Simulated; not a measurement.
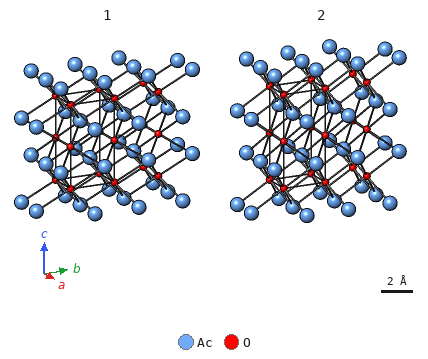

Two geometries of a crystal of AcO (built on the antiNiAs type) (coarse preliminary run), drawn at one scale. One is the start of a relaxation, the other its converged end. A ball-and-stick model of the cell of the calculation, repeated 1 × 2 × 1 with one cell outlined, seen slightly off an axis.

Method: DFT PBEsol, scalar-relativistic, plane waves, PAW. (plane-wave cutoff 600 eV; k-point mesh 6 × 6 × 4; occupations gaussian; smearing width 0.05 eV; no spin polarisation; cell relaxed at fixed volume; force threshold 0.04 eV/Å; at most 40 steps)

> Which one is relaxed?

Structure 2 is the relaxed one. Over 3 accepted moves (4 points after the start) the energy falls by 122 meV per atom. All forces vanish by symmetry, so only the cell relaxes. The pressure goes from −5.65 to −4.34 GPa. At 1 point the geometry stayed and the basis and grid were re-selected for the new cell (energy shift of less than 0.05 meV per atom at most each time). The atoms keep their places relative to the cell (all moves are under 0.005 Å). The drawn cell changes at constant volume: a = b 4.057 → 3.842 Å (−5.3 %), c 5.655 → 6.306 Å (+11.5 %). Near-neighbour distances that change, for instance: Ac–O 2.736 → 2.722 Å. Bond angles that change, for instance: O–Ac–O 62.2° → 70.8°, Ac–O–Ac 95.7° → 89.8°, Ac–O–Ac 84.3° → 90.2°. The space group stays P6_3/mmc (No. 194). Cost: 5.6 s on 4 threads of Intel(R) Xeon(R) 6975P-C (Granite Rapids) (shared host), peak memory 0.68 GiB.
